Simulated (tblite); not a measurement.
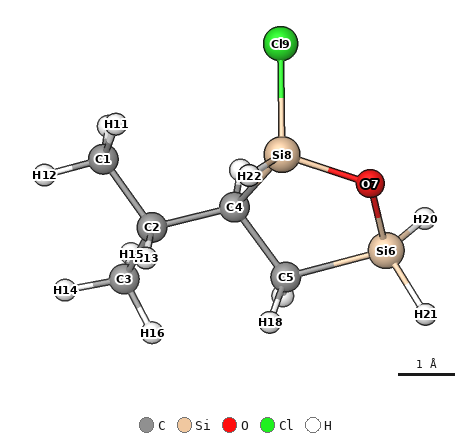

Fig. 1: The structure as given in the input (ball-and-stick view, seen at a tilt; atoms are numbered from 1 in the order of the input).

# Run report: C$_{5}$H$_{13}$ClOSi$_{2}$, geometry relaxation

The run: geometry relaxation of C$_{5}$H$_{13}$ClOSi$_{2}$. Method and program: GFN2-xTB geometry optimisation, gas phase (tblite 0.8.0).

It belongs to a series of runs on one base structure; here: constitutional isomer.

Log
```
step      E/eV     max force
  0    -804.07936    1.600
  1    -804.20539    1.098
  2    -804.30373    0.585
  3    -804.34110    0.626
  4    -804.37291    0.339
  5    -804.38235    0.241
  6    -804.39942    0.259
  7    -804.40921    0.264
  8    -804.41686    0.200
  9    -804.42272    0.184
 10    -804.42830    0.189
 11    -804.43210    0.143
 12    -804.43407    0.086
 13    -804.43503    0.073
 14    -804.43581    0.072
 15    -804.43657    0.071
 16    -804.43724    0.069
 17    -804.43785    0.061
 18    -804.43847    0.058
 19    -804.43909    0.057
 20    -804.43964    0.048
 21    -804.44014    0.054
 22    -804.44065    0.057
 23    -804.44125    0.062
 24    -804.44191    0.065
 25    -804.44255    0.052
 26    -804.44305    0.053
 27    -804.44342    0.050
 28    -804.44373    0.048
 29    -804.44404    0.042
 30    -804.44439    0.052
 31    -804.44475    0.045
 32    -804.44511    0.047
 33    -804.44549    0.046
 34    -804.44593    0.056
 35    -804.44640    0.057
 36    -804.44677    0.040
 37    -804.44699    0.030
 38    -804.44714    0.026
 39    -804.44728    0.030
 40    -804.44743    0.031
 41    -804.44757    0.024
 42    -804.44771    0.027
 43    -804.44788    0.033
 44    -804.44811    0.037
 45    -804.44838    0.038
 46    -804.44864    0.028
 47    -804.44887    0.037
 48    -804.44905    0.034
 49    -804.44920    0.026
 50    -804.44934    0.024
 51    -804.44948    0.032
 52    -804.44966    0.036
 53    -804.44988    0.040
 54    -804.45013    0.036
 55    -804.45037    0.039
 56    -804.45059    0.046
 57    -804.45081    0.040
 58    -804.45104    0.033
 59    -804.45130    0.035
 60    -804.45155    0.036
 61    -804.45175    0.035
 62    -804.45189    0.021
 63    -804.45197    0.022
 64    -804.45206    0.032
 65    -804.45216    0.031
 66    -804.45226    0.026
 67    -804.45233    0.021
 68    -804.45240    0.019
 69    -804.45249    0.027
 70    -804.45257    0.023
 71    -804.45265    0.016
 72    -804.45270    0.015
 73    -804.45276    0.022
 74    -804.45283    0.027
 75    -804.45291    0.021
 76    -804.45297    0.015
 77    -804.45301    0.014
 78    -804.45304    0.015
 79    -804.45309    0.020
 80    -804.45315    0.018
 81    -804.45321    0.019
 82    -804.45327    0.017
 83    -804.45333    0.015
 84    -804.45337    0.016
 85    -804.45340    0.011
 86    -804.45343    0.012
 87    -804.45346    0.012
 88    -804.45351    0.015
 89    -804.45355    0.015
 90    -804.45360    0.011
 91    -804.45362    0.011
 92    -804.45365    0.010
```

Trajectory as extended XYZ (Å, eV, eV/Å), 10 of the 93 frames kept, from step=0 to step=92
```
22
Properties=species:S:1:pos:R:3:forces:R:3 step=0 energy=-804.07936
C    -2.0084    0.9883   -0.7271   -0.6380   0.2970  -0.1280
C    -1.2007    0.3495    0.3881    0.3740  -0.3340   0.4660
C    -1.9978   -0.8206    0.9883   -0.3110   0.0780   0.1650
C     0.1936   -0.1197   -0.1063    1.1620   0.7290   0.8240
C     0.9972   -0.9560    0.9809    0.2230   0.5500  -1.0970
Si    2.8822   -0.8642    0.5508   -0.2530   0.5660  -0.1270
O     2.9357    0.6361   -0.2567   -1.4200  -0.4650   0.4260
Si    1.4511    1.3619   -0.6201   -0.0040  -1.1830   0.2020
Cl    1.3761    1.6195   -2.6431    0.1110   0.0320   0.6180
H    -2.1468    0.3031   -1.5658    0.1180   0.0540   0.1160
H    -1.5503    1.9045   -1.0992    0.1290  -0.1390   0.0090
H    -3.0183    1.2652   -0.3659    0.4950  -0.1740  -0.0980
H    -1.0687    1.0945    1.2005    0.0800  -0.2380  -0.3450
H    -3.0035   -0.4843    1.2784    0.2830  -0.0150  -0.1070
H    -2.1257   -1.6179    0.2582    0.1120   0.0010   0.0300
H    -1.5318   -1.2262    1.8920    0.0120   0.0950  -0.3170
H     0.0919   -0.7350   -1.0016   -0.2100  -0.1500   0.0920
H     0.8712   -0.5183    1.9694   -0.2570   0.0200  -0.0330
H     0.6669   -1.9939    1.0114   -0.1700   0.1540   0.0530
H     3.2629   -1.9468   -0.3788    0.0280   0.3660   0.1130
H     3.7032   -0.8217    1.7918   -0.1900   0.1660  -0.5540
H     1.2095    2.6018    0.1519    0.3260  -0.4080  -0.3090
22
Properties=species:S:1:pos:R:3:forces:R:3 step=10 energy=-804.42830
C    -1.9835    0.9853   -0.7220    0.0800  -0.0260   0.0520
C    -1.1829    0.3382    0.4096    0.0270   0.0170  -0.0630
C    -1.9913   -0.8247    0.9853    0.0420   0.0440  -0.0320
C     0.2000   -0.1157   -0.0846   -0.0540  -0.0570  -0.0070
C     0.9685   -0.9429    0.9657    0.0870  -0.0520   0.0020
Si    2.8296   -0.8574    0.5503    0.0080  -0.1180   0.0290
O     2.8130    0.6020   -0.2048    0.0750   0.0240  -0.0390
Si    1.3892    1.2844   -0.6102   -0.0060   0.1450  -0.0670
Cl    1.4074    1.6301   -2.5829   -0.0020  -0.0080   0.0140
H    -2.1064    0.2907   -1.5514    0.0200   0.0160   0.0360
H    -1.4927    1.8813   -1.0959    0.0190  -0.0260   0.0120
H    -2.9698    1.2549   -0.3531   -0.0370   0.0710  -0.0610
H    -1.0432    1.0863    1.2014    0.0010  -0.0590  -0.0160
H    -2.9808   -0.4713    1.2621   -0.0580  -0.0610   0.0450
H    -2.0995   -1.6172    0.2473   -0.0090   0.0120  -0.0010
H    -1.5114   -1.2345    1.8685   -0.0410  -0.0280   0.0300
H     0.0388   -0.7655   -0.9594   -0.0180   0.0430   0.0890
H     0.8180   -0.4932    1.9556   -0.0480  -0.1240  -0.1340
H     0.5898   -1.9656    0.9966   -0.0170   0.0870   0.1240
H     3.2854   -1.8627   -0.4118   -0.0510   0.0890   0.0260
H     3.7057   -0.7237    1.7068   -0.0170   0.0640  -0.0310
H     1.3058    2.5407    0.1239    0.0000  -0.0520  -0.0070
22
Properties=species:S:1:pos:R:3:forces:R:3 step=20 energy=-804.43964
C    -1.9674    0.9920   -0.7172    0.0190  -0.0040   0.0100
C    -1.1837    0.3354    0.4195   -0.0140  -0.0100  -0.0070
C    -1.9980   -0.8300    0.9871    0.0040   0.0130  -0.0140
C     0.1966   -0.1227   -0.0816   -0.0270  -0.0150   0.0280
C     0.9685   -0.9514    0.9672    0.0070   0.0150  -0.0100
Si    2.8274   -0.8526    0.5495   -0.0230  -0.0270   0.0090
O     2.8143    0.5995   -0.2224   -0.0030   0.0000  -0.0110
Si    1.3870    1.2788   -0.6185   -0.0240   0.0150   0.0020
Cl    1.4064    1.6298   -2.5865   -0.0160  -0.0010  -0.0340
H    -2.0887    0.2911   -1.5413    0.0050   0.0210   0.0090
H    -1.4533    1.8741   -1.0929    0.0180  -0.0210   0.0100
H    -2.9584    1.2902   -0.3791    0.0390   0.0060   0.0160
H    -1.0355    1.0744    1.2173   -0.0250  -0.0280  -0.0150
H    -2.9941   -0.4931    1.2687    0.0140   0.0100  -0.0240
H    -2.1009   -1.6165    0.2414   -0.0060   0.0070   0.0100
H    -1.5271   -1.2499    1.8723   -0.0070   0.0020  -0.0230
H     0.0250   -0.7675   -0.9549   -0.0020  -0.0190   0.0400
H     0.8067   -0.5019    1.9516    0.0110  -0.0170  -0.0220
H     0.5802   -1.9690    1.0202    0.0320   0.0350  -0.0030
H     3.2720   -1.8413   -0.4267    0.0060  -0.0150   0.0130
H     3.7046   -0.6744    1.6966    0.0060   0.0070  -0.0010
H     1.3079    2.5242    0.1267   -0.0170   0.0260   0.0180
22
Properties=species:S:1:pos:R:3:forces:R:3 step=31 energy=-804.44475
C    -1.9414    1.0035   -0.7124   -0.0100   0.0080   0.0070
C    -1.1849    0.3254    0.4276   -0.0140  -0.0130   0.0060
C    -2.0117   -0.8391    0.9740   -0.0180  -0.0030   0.0100
C     0.1944   -0.1335   -0.0676   -0.0100   0.0260  -0.0140
C     0.9798   -0.9496    0.9784   -0.0340   0.0200  -0.0210
Si    2.8314   -0.8395    0.5414   -0.0020   0.0030   0.0210
O     2.8020    0.6008   -0.2545   -0.0050  -0.0350   0.0210
Si    1.3654    1.2764   -0.6269    0.0240  -0.0340   0.0130
Cl    1.3721    1.6252   -2.5957   -0.0240   0.0060  -0.0240
H    -2.0812    0.3081   -1.5378   -0.0020   0.0130   0.0090
H    -1.3909    1.8649   -1.0835   -0.0150   0.0060  -0.0060
H    -2.9213    1.3382   -0.3784    0.0090   0.0030   0.0060
H    -1.0485    1.0538    1.2367    0.0230  -0.0160  -0.0140
H    -3.0066   -0.4947    1.2487   -0.0090   0.0010  -0.0130
H    -2.1159   -1.6224    0.2252    0.0110   0.0210  -0.0020
H    -1.5504   -1.2653    1.8611   -0.0050  -0.0160  -0.0170
H     0.0181   -0.7896   -0.9305    0.0150  -0.0090  -0.0030
H     0.8174   -0.5038    1.9628    0.0140   0.0050   0.0120
H     0.6008   -1.9693    1.0307    0.0170  -0.0130   0.0200
H     3.2713   -1.8518   -0.4120    0.0150   0.0040  -0.0070
H     3.7092   -0.6363    1.6833    0.0250   0.0110   0.0010
H     1.2805    2.5181    0.1265   -0.0040   0.0110  -0.0030
22
Properties=species:S:1:pos:R:3:forces:R:3 step=41 energy=-804.44757
C    -1.9325    1.0178   -0.7037    0.0040   0.0030   0.0090
C    -1.1829    0.3190    0.4294   -0.0060  -0.0110  -0.0010
C    -2.0243   -0.8433    0.9564   -0.0090  -0.0110   0.0080
C     0.1954   -0.1465   -0.0629   -0.0050   0.0190  -0.0130
C     0.9859   -0.9493    0.9906   -0.0160   0.0110  -0.0070
Si    2.8387   -0.8377    0.5508    0.0000   0.0200  -0.0090
O     2.7956    0.5913   -0.2657    0.0130   0.0070  -0.0110
Si    1.3578    1.2642   -0.6340    0.0130  -0.0020  -0.0030
Cl    1.3247    1.6204   -2.6033    0.0100  -0.0170   0.0040
H    -2.0906    0.3292   -1.5315   -0.0020   0.0100   0.0120
H    -1.3703    1.8708   -1.0761   -0.0070   0.0070   0.0050
H    -2.9033    1.3706   -0.3617    0.0070  -0.0110   0.0070
H    -1.0372    1.0366    1.2464   -0.0050  -0.0140  -0.0080
H    -3.0196   -0.4956    1.2244   -0.0110   0.0100  -0.0070
H    -2.1262   -1.6160    0.1969    0.0040   0.0060  -0.0110
H    -1.5764   -1.2854    1.8420    0.0130  -0.0140   0.0000
H     0.0235   -0.8110   -0.9203   -0.0040  -0.0040   0.0050
H     0.8253   -0.4945    1.9714    0.0030   0.0080   0.0060
H     0.6142   -1.9711    1.0565    0.0000  -0.0060   0.0100
H     3.2890   -1.8532   -0.3953   -0.0020  -0.0010   0.0040
H     3.7349   -0.6084    1.6748   -0.0130   0.0010   0.0030
H     1.2678    2.5114    0.1120    0.0120  -0.0100  -0.0010
22
Properties=species:S:1:pos:R:3:forces:R:3 step=51 energy=-804.44948
C    -1.9306    1.0326   -0.6866    0.0110   0.0050   0.0100
C    -1.1813    0.3117    0.4324   -0.0030  -0.0070  -0.0030
C    -2.0339   -0.8533    0.9346   -0.0010  -0.0150   0.0050
C     0.1957   -0.1535   -0.0632    0.0000   0.0090   0.0020
C     0.9921   -0.9381    0.9991   -0.0020  -0.0050   0.0070
Si    2.8432   -0.8263    0.5538    0.0020  -0.0140   0.0020
O     2.8011    0.5854   -0.2898   -0.0140   0.0030  -0.0030
Si    1.3579    1.2517   -0.6481   -0.0060   0.0230  -0.0210
Cl    1.3079    1.5869   -2.6203    0.0090  -0.0010   0.0090
H    -2.1006    0.3560   -1.5220    0.0000   0.0170   0.0120
H    -1.3655    1.8865   -1.0517   -0.0020   0.0110   0.0050
H    -2.8951    1.3869   -0.3290   -0.0010  -0.0040  -0.0130
H    -1.0326    1.0130    1.2627   -0.0050  -0.0040  -0.0120
H    -3.0277   -0.5001    1.2011   -0.0090  -0.0030   0.0080
H    -2.1381   -1.6098    0.1597    0.0010  -0.0040  -0.0160
H    -1.5957   -1.3177    1.8133    0.0200  -0.0080   0.0120
H     0.0222   -0.8291   -0.9120    0.0040   0.0110   0.0110
H     0.8323   -0.4683    1.9734    0.0020   0.0020   0.0000
H     0.6281   -1.9613    1.0849   -0.0170   0.0000  -0.0030
H     3.2968   -1.8530   -0.3769    0.0060  -0.0190  -0.0010
H     3.7313   -0.5777    1.6787    0.0080   0.0050   0.0150
H     1.2820    2.4971    0.1029   -0.0040  -0.0020  -0.0240
22
Properties=species:S:1:pos:R:3:forces:R:3 step=61 energy=-804.45175
C    -1.9297    1.0580   -0.6606    0.0070  -0.0040   0.0110
C    -1.1845    0.3033    0.4391    0.0060   0.0010  -0.0040
C    -2.0385   -0.8753    0.9085    0.0040  -0.0030  -0.0110
C     0.1944   -0.1539   -0.0593    0.0010  -0.0020   0.0010
C     0.9945   -0.9236    1.0111   -0.0040  -0.0030   0.0120
Si    2.8462   -0.8236    0.5613   -0.0220  -0.0100   0.0050
O     2.7967    0.5657   -0.3179    0.0030   0.0180   0.0010
Si    1.3560    1.2394   -0.6734    0.0010   0.0260  -0.0240
Cl    1.3076    1.5458   -2.6510   -0.0070  -0.0070   0.0160
H    -2.1023    0.4065   -1.5149    0.0160   0.0170   0.0020
H    -1.3621    1.9219   -0.9985   -0.0030  -0.0090   0.0000
H    -2.8938    1.4047   -0.2950   -0.0070  -0.0050  -0.0020
H    -1.0381    0.9819    1.2882    0.0050   0.0030  -0.0060
H    -3.0311   -0.5303    1.1905    0.0030   0.0010   0.0140
H    -2.1480   -1.6049    0.1089    0.0020  -0.0100  -0.0160
H    -1.5955   -1.3704    1.7685    0.0030   0.0100   0.0020
H     0.0258   -0.8411   -0.8998   -0.0190   0.0110   0.0060
H     0.8444   -0.4354    1.9781   -0.0140  -0.0030  -0.0020
H     0.6194   -1.9411    1.1163    0.0220  -0.0060   0.0000
H     3.3112   -1.8723   -0.3393   -0.0040  -0.0030   0.0060
H     3.7248   -0.5378    1.6862    0.0080  -0.0040   0.0010
H     1.2924    2.5018    0.0501    0.0010  -0.0150  -0.0110
22
Properties=species:S:1:pos:R:3:forces:R:3 step=72 energy=-804.45270
C    -1.9268    1.0700   -0.6496   -0.0030   0.0010   0.0040
C    -1.1846    0.3030    0.4425    0.0000  -0.0050   0.0040
C    -2.0362   -0.8829    0.8975   -0.0070  -0.0050  -0.0040
C     0.1926   -0.1540   -0.0581    0.0030  -0.0040   0.0050
C     0.9933   -0.9177    1.0169    0.0010  -0.0040  -0.0030
Si    2.8444   -0.8180    0.5685   -0.0040   0.0020   0.0030
O     2.7946    0.5643   -0.3224    0.0060  -0.0020  -0.0020
Si    1.3538    1.2338   -0.6875    0.0030  -0.0050   0.0080
Cl    1.2986    1.5209   -2.6666   -0.0040  -0.0100  -0.0020
H    -2.0882    0.4331   -1.5166    0.0130   0.0040  -0.0020
H    -1.3625    1.9428   -0.9691   -0.0010   0.0000   0.0020
H    -2.8963    1.4038   -0.2862   -0.0080  -0.0010   0.0010
H    -1.0382    0.9719    1.2990    0.0010   0.0070  -0.0020
H    -3.0277   -0.5454    1.1918    0.0020   0.0080   0.0090
H    -2.1488   -1.5998    0.0867   -0.0010  -0.0040  -0.0130
H    -1.5867   -1.3911    1.7463   -0.0030   0.0090   0.0030
H     0.0161   -0.8434   -0.8949    0.0120  -0.0080   0.0050
H     0.8338   -0.4280    1.9817    0.0080  -0.0030  -0.0040
H     0.6288   -1.9387    1.1251   -0.0070  -0.0010  -0.0120
H     3.3061   -1.8807   -0.3182   -0.0050   0.0100  -0.0010
H     3.7279   -0.5277    1.6887    0.0000   0.0040  -0.0020
H     1.2957    2.5032    0.0217   -0.0050   0.0060   0.0020
22
Properties=species:S:1:pos:R:3:forces:R:3 step=82 energy=-804.45327
C    -1.9224    1.0795   -0.6426    0.0040  -0.0060   0.0060
C    -1.1836    0.3019    0.4442    0.0020  -0.0040   0.0150
C    -2.0378   -0.8854    0.8894   -0.0120  -0.0040   0.0020
C     0.1938   -0.1558   -0.0546    0.0000  -0.0040  -0.0010
C     0.9943   -0.9175    1.0217    0.0020  -0.0010  -0.0060
Si    2.8449   -0.8127    0.5734    0.0030   0.0040  -0.0010
O     2.7945    0.5655   -0.3243   -0.0040  -0.0010   0.0030
Si    1.3521    1.2289   -0.6935   -0.0030  -0.0070   0.0060
Cl    1.2839    1.4870   -2.6756    0.0040   0.0010  -0.0120
H    -2.0661    0.4555   -1.5220    0.0040   0.0070  -0.0040
H    -1.3635    1.9635   -0.9404   -0.0100  -0.0020   0.0000
H    -2.8998    1.3956   -0.2833    0.0070   0.0000  -0.0090
H    -1.0364    0.9642    1.3052   -0.0020   0.0130   0.0110
H    -3.0262   -0.5480    1.1935   -0.0070   0.0130   0.0020
H    -2.1570   -1.5918    0.0703    0.0000  -0.0080  -0.0030
H    -1.5865   -1.4036    1.7312    0.0010  -0.0020  -0.0030
H     0.0193   -0.8504   -0.8873   -0.0010  -0.0010  -0.0100
H     0.8323   -0.4315    1.9876    0.0020  -0.0020  -0.0020
H     0.6312   -1.9396    1.1234    0.0030  -0.0010   0.0080
H     3.3012   -1.8790   -0.3112    0.0090   0.0030  -0.0010
H     3.7301   -0.5118    1.6894   -0.0020  -0.0040  -0.0030
H     1.2913    2.5052    0.0026    0.0010   0.0070   0.0010
22
Properties=species:S:1:pos:R:3:forces:R:3 step=92 energy=-804.45365
C    -1.9183    1.0818   -0.6403    0.0040  -0.0040   0.0020
C    -1.1838    0.3010    0.4478   -0.0030  -0.0010   0.0040
C    -2.0428   -0.8842    0.8898   -0.0040  -0.0020   0.0000
C     0.1929   -0.1585   -0.0519   -0.0030   0.0020  -0.0050
C     0.9959   -0.9219    1.0212    0.0020   0.0070  -0.0010
Si    2.8463   -0.8104    0.5728    0.0100   0.0020   0.0000
O     2.7916    0.5701   -0.3208    0.0040  -0.0060   0.0050
Si    1.3479    1.2273   -0.6952    0.0060  -0.0060   0.0010
Cl    1.2818    1.4686   -2.6802    0.0000   0.0040  -0.0040
H    -2.0425    0.4662   -1.5286   -0.0040   0.0020   0.0010
H    -1.3670    1.9756   -0.9225   -0.0010  -0.0020   0.0040
H    -2.9037    1.3836   -0.2909    0.0050  -0.0040  -0.0060
H    -1.0378    0.9629    1.3099    0.0050   0.0000   0.0020
H    -3.0278   -0.5407    1.1985   -0.0040  -0.0030   0.0010
H    -2.1677   -1.5868    0.0681   -0.0050   0.0020  -0.0020
H    -1.5916   -1.4095    1.7273    0.0010   0.0050   0.0000
H     0.0171   -0.8508   -0.8865   -0.0060  -0.0070   0.0010
H     0.8349   -0.4376    1.9881   -0.0020   0.0020   0.0050
H     0.6358   -1.9452    1.1240   -0.0010   0.0070  -0.0060
H     3.3098   -1.8722   -0.3137    0.0020   0.0040   0.0000
H     3.7305   -0.5095    1.6897   -0.0040  -0.0030  -0.0030
H     1.2881    2.5094   -0.0096   -0.0030   0.0000   0.0000
```

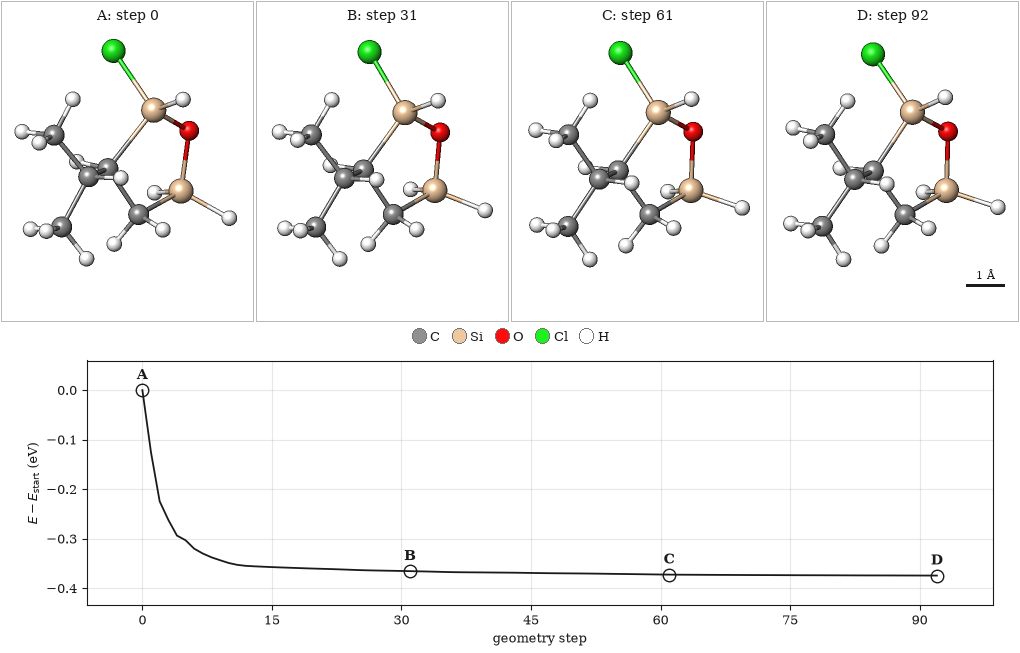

Fig. 2: Frames of the relaxation (ball-and-stick view, seen at a tilt) above the curves, on which the letters mark them (steps are counted from 0).

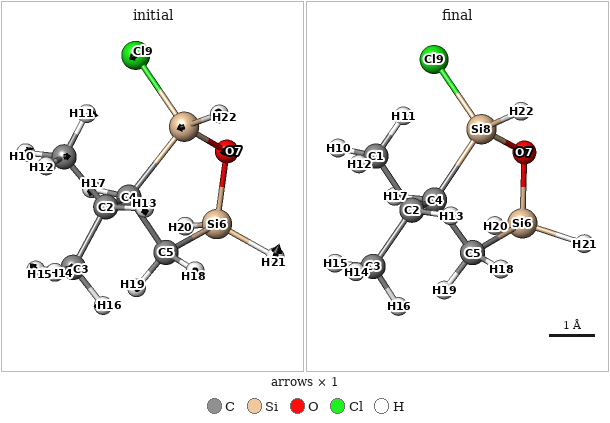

Fig. 3: Before (left) and after (right) the relaxation, at one scale (ball-and-stick view, seen at a tilt). The black arrows give the displacements, at true length. The atom that moves furthest after the best rigid fit is H21 (0.33 Å). By element the largest moves are H 0.33 Å, Si 0.18 Å, Cl 0.18 Å, O 0.17 Å, C 0.16 Å. Among the contacts that change: C4–Si8 2.010 → 1.915 Å, O7–Si8 1.692 → 1.630 Å, Si6–O7 1.705 → 1.645 Å, C4–C5 1.590 → 1.542 Å. Among the angles that change: O7–Si8–H22 113.0° → 106.5°, O7–Si6–H21 110.6° → 105.3°, C4–Si8–Cl9 108.9° → 113.6°. After 92 geometry steps the energy has fallen by 0.374 eV. The largest force component goes from 1.4 to 0.01 eV/Å. (Atoms are counted from 1 in the order of the input.)

The run was set up as follows.

Input file
```
{"job": {"kind": "relax", "xc": "GFN2-xTB", "basis": "xTB"}, "charge": 0, "multiplicity": 1}
C     -2.008400     0.988300    -0.727100
C     -1.200700     0.349500     0.388100
C     -1.997800    -0.820600     0.988300
C      0.193600    -0.119700    -0.106300
C      0.997200    -0.956000     0.980900
Si     2.882200    -0.864200     0.550800
O      2.935700     0.636100    -0.256700
Si     1.451100     1.361900    -0.620100
Cl     1.376100     1.619500    -2.643100
H     -2.146800     0.303100    -1.565800
H     -1.550300     1.904500    -1.099200
H     -3.018300     1.265200    -0.365900
H     -1.068700     1.094500     1.200500
H     -3.003500    -0.484300     1.278400
H     -2.125700    -1.617900     0.258200
H     -1.531800    -1.226200     1.892000
H      0.091900    -0.735000    -1.001600
H      0.871200    -0.518300     1.969400
H      0.666900    -1.993900     1.011400
H      3.262900    -1.946800    -0.378800
H      3.703200    -0.821700     1.791800
H      1.209500     2.601800     0.151900
```

The first line tells a small driver script what to run in tblite; the rest is the geometry in Å.

Command:
```bash
OMP_NUM_THREADS=1 python <driver script> task.json out
```

Summary

- outcome: converged
- total energy: −804.4536 eV
- hardware: 1 CPU thread, shared host
- wall time: 1.8 s
- peak memory: 0.18 GiB

Hardware used: one thread of Arm Neoverse N1. The machine was shared with other jobs.
